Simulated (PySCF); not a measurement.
# C2H7BrSi: excited-state calculation

C2H7BrSi, computed with TDDFT PBE0/def2-SVPD, vertical, gas phase, core orbitals frozen in the response (PySCF 2.14.0).

The geometry comes from this level: GFN2-xTB. It belongs to a series of runs on one base structure; here: PBE0/def2-SVPD; 3 states.

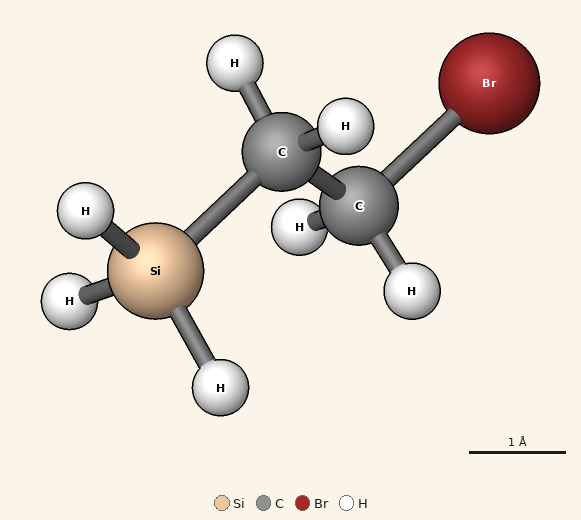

The input geometry (ball-and-stick view, seen at an oblique angle).

### Input file
```
{"job": {"kind": "uv", "xc": "PBE0", "basis": "def2-SVPD", "nstates": 3, "ntriplets": 0, "tda": false}, "charge": 0, "multiplicity": 1}
Si    -1.553597     0.223927    -0.025638
C      0.321446     0.583683    -0.042302
C      1.128893    -0.681771     0.086493
Br     3.068512    -0.324564     0.067386
H     -1.870936    -0.664858    -1.144503
H     -1.894965    -0.431024     1.238014
H     -2.252440     1.499347    -0.157346
H      0.590246     1.095058    -0.968958
H      0.574544     1.262712     0.774650
H      0.953781    -1.365689    -0.742485
H      0.939942    -1.194152     1.028448
```

The first line tells a small driver script what to run in PySCF; the rest is the geometry in Å.

Run on 1 CPU thread, shared host.

Run as:
```bash
OMP_NUM_THREADS=1 python <driver script> task.json out
```

### What the program printed
```
coarse grid: 41408 points
cycle   1  E = -2943.0793607513  dE = -1.028e+00  |g| = 2.521e-01  |ddm| = 3.816e+00
cycle   2  E = -2943.0806047939  dE = -1.244e-03  |g| = 2.402e-01  |ddm| = 7.680e-01
cycle   3  E = -2943.0957481637  dE = -1.514e-02  |g| = 3.875e-02  |ddm| = 3.405e-01
cycle   4  E = -2943.0960840058  dE = -3.358e-04  |g| = 5.862e-03  |ddm| = 6.666e-02
cycle   5  E = -2943.0960943413  dE = -1.034e-05  |g| = 2.712e-03  |ddm| = 1.607e-02
cycle   6  E = -2943.0960959312  dE = -1.590e-06  |g| = 4.386e-04  |ddm| = 4.762e-03
final grid: 85024 points
cycle   7  E = -2943.0960685488  dE = -3.006e-08  |g| = 5.295e-04  |ddm| = 4.978e-03
cycle   8  E = -2943.0960684880  dE =  6.079e-08  |g| = 7.191e-04  |ddm| = 1.578e-03
cycle   9  E = -2943.0960686051  dE = -1.170e-07  |g| = 6.516e-05  |ddm| = 9.210e-04
cycle  10  E = -2943.0960686061  dE = -1.015e-09  |g| = 3.339e-06  |ddm| = 8.962e-05
cycle  11  E = -2943.0960686061  dE = -4.547e-13  |g| = 1.499e-06  |ddm| = 1.155e-05
```

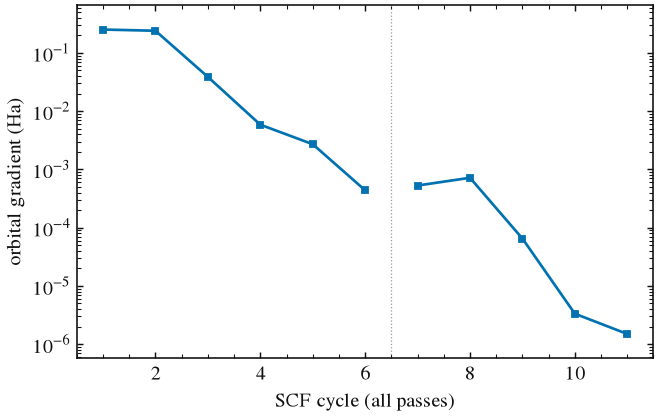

Convergence of the self-consistent field: orbital gradient against the SCF cycle. The dotted line marks the change from a coarse to the final integration grid. The first 6 cycles use a coarse grid, the final grid takes over at cycle 7, and the field converges after 11 cycles in all.

```
converged SCF energy = -2943.0960686061

Static polarisability (au): isotropic 77.332, principal 63.599 66.319 102.079

Singlet excitations
state   eV       nm        f      main configurations
  1   5.9199    209.4   0.00030   H-1->L 0.96
  2   5.9209    209.4   0.00639   H->L 0.96
  3   7.1703    172.9   0.03013   H->L+1 0.89
```

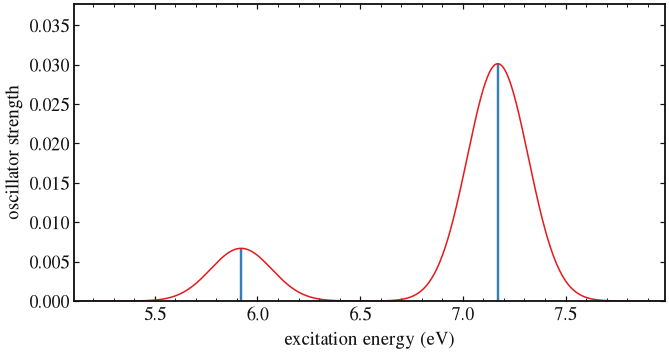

Computed excitations as sticks (degenerate states added up, dark ones marked on the axis), with a Gaussian envelope of 0.35 eV full width at half maximum, scaled to the tallest. Of the 3 states the lowest lies at 5.92 eV (f = 0.000); the strongest line is at 7.17 eV, or 173 nm (f = 0.030).

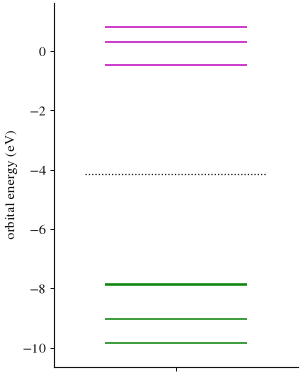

Orbital energies near the frontier; the dotted line parts filled from empty levels, and levels within 0.02 eV of each other stand side by side. Highest filled −7.86 eV, lowest empty −0.46 eV, 7.40 eV apart.

### Summary

| quantity | value |
| --- | --- |
| outcome | converged |
| total energy | −2943.096069 hartree |
| HOMO | −7.86 eV |
| LUMO | −0.46 eV |
| dipole moment | 2.00 D |
| mean polarisability | 77.33 a.u. |
| lowest excitation | 5.92 eV |
| wall time | 12 s |
| peak memory | 0.7 GiB |

### Remarks

Settings chosen away from the usual ones: PBE0/def2-SVPD; 3 states. Spin–orbit coupling is left out, which matters for the heavy atoms.

Hardware: one thread of Intel Xeon Platinum 8488C. The machine was shared with other jobs.
